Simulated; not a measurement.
# Ga2HN2: the cost of one run

Computed with an electronic-structure code (DFT PBE+D3(BJ), scalar-relativistic, plane waves, PAW, unless a step's input says otherwise).

16 further runs of the same task are left out: 16 set aside as unsound or not needed. Runs told in other sessions of the task aren't counted.

## 1. The starting structure

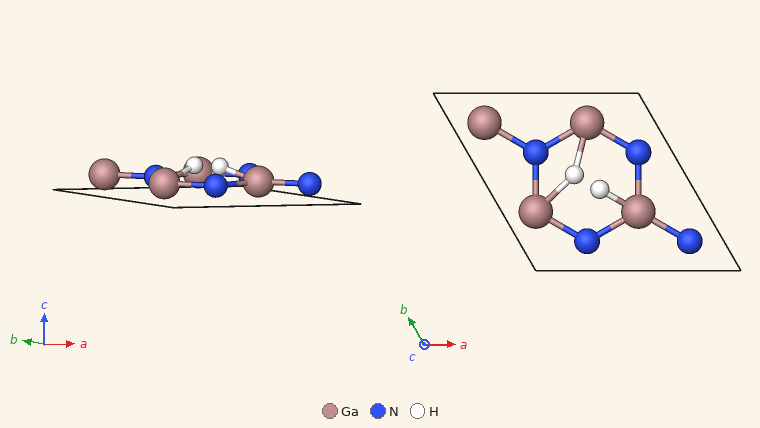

Start, viewed from the side (left, normal up) and from above (right); gallium pink, nitrogen blue, hydrogen white; 1×1 surface cells, with atoms on the cell's edges repeated; the outline under the slab is one cell, and the vacuum is left out.

Structure file:

```cif
data_structure
_symmetry_space_group_name_H-M 'Cm'
_symmetry_Int_Tables_number 8
_cell_length_a 11.1079
_cell_length_b 6.4131
_cell_length_c 18.0000
_cell_angle_alpha 90.000
_cell_angle_beta 90.000
_cell_angle_gamma 90.000
_cell_volume 1282.26
loop_
_atom_site_label
_atom_site_type_symbol
_atom_site_symmetry_multiplicity
_atom_site_Wyckoff_symbol
_atom_site_fract_x
_atom_site_fract_y
_atom_site_fract_z
_atom_site_occupancy
Ga1 Ga 4 b 0.91667 0.25000 0.22222 1
Ga2 Ga 2 a 0.66667 0.50000 0.22222 1
Ga3 Ga 2 a 0.16667 0.50000 0.22222 1
N1 N 4 b 0.08333 0.25000 0.22222 1
N2 N 2 a 0.83333 0.50000 0.22222 1
N3 N 2 a 0.33333 0.50000 0.22222 1
H1 H 2 a 0.95863 0.50000 0.24722 1
H2 H 2 a 0.04137 0.50000 0.24722 1
```

This is the geometry of the first run shown, built on a cell relaxed beforehand with the same method.

## 2. What is varied

Atoms count from 1 in the order of the input.

H2 lies flat over one site of a rigid substrate while its bond length and height are varied.

The axes are (1) distance H9-H10: 8 values from 0.650 to 2.650 Å; (2) height of the H2 axis above the plane of Ga1: 9 values from 0.45 to 3.60 Å.

Nothing else is relaxed. Points are written as (first, second).

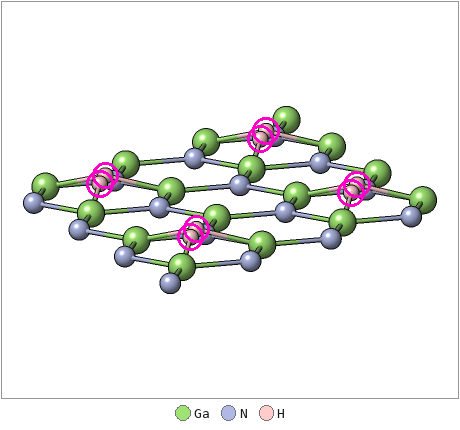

The geometry at (0.919 Å, 0.45 Å). Rings mark the moved atoms.

## 3. Grid point (0.919 Å, 0.45 Å)

The cell repeats along c, and a dipole correction in the vacuum removes the field between the copies.

input.yaml reads:

```yaml
crystal:
  lattice:
    - [6.4131457442, -1.0e-10, 0.0]
    - [-3.206572872, 5.5539471327, 0.0]
    - [0.0, 0.0, 18.0]
  atoms:
    - { symbol: Ga, position: [0.1666666667, 0.3333333333, 0.2222222222] }
    - { symbol: Ga, position: [0.1666666667, 0.8333333333, 0.2222222222] }
    - { symbol: Ga, position: [0.6666666667, 0.3333333333, 0.2222222222] }
    - { symbol: Ga, position: [0.6666666667, 0.8333333333, 0.2222222222] }
    - { symbol: "N", position: [0.3333333333, 0.1666666667, 0.2222222222] }
    - { symbol: "N", position: [0.3333333333, 0.6666666667, 0.2222222222] }
    - { symbol: "N", position: [0.8333333333, 0.1666666667, 0.2222222222] }
    - { symbol: "N", position: [0.8333333333, 0.6666666667, 0.2222222222] }
    - { symbol: H, position: [0.4586330236, 0.5413669764, 0.2472222222] }
    - { symbol: H, position: [0.5413669764, 0.4586330236, 0.2472222222] }
basis:
  ecutwfc: 420
kpoints:
  mp_grid: { grid: [6, 6, 1] }
hamiltonian:
  xc: pbe
  pseudopotentials: { kind: paw, paw: { folder: soft_1 } }
  dispersion: d3bj
scf:
  occupations: { method: gaussian, width: 0.05 }
output:
  forces: true
  eigenvalues: true
efield:
  axis: 3
  dipole_correction: true
  ramp_width: 0.04
```

Command:

```sh
dft run input.yaml --threads 1 --pin off --max-ram 3072MiB --backend cpu --events-out ev --progress --plain --runs-dir out
```

What time and memory should one allow on 1 thread of Arm Neoverse V1, shared host?

About 64 s, with a peak of 0.75 GiB.
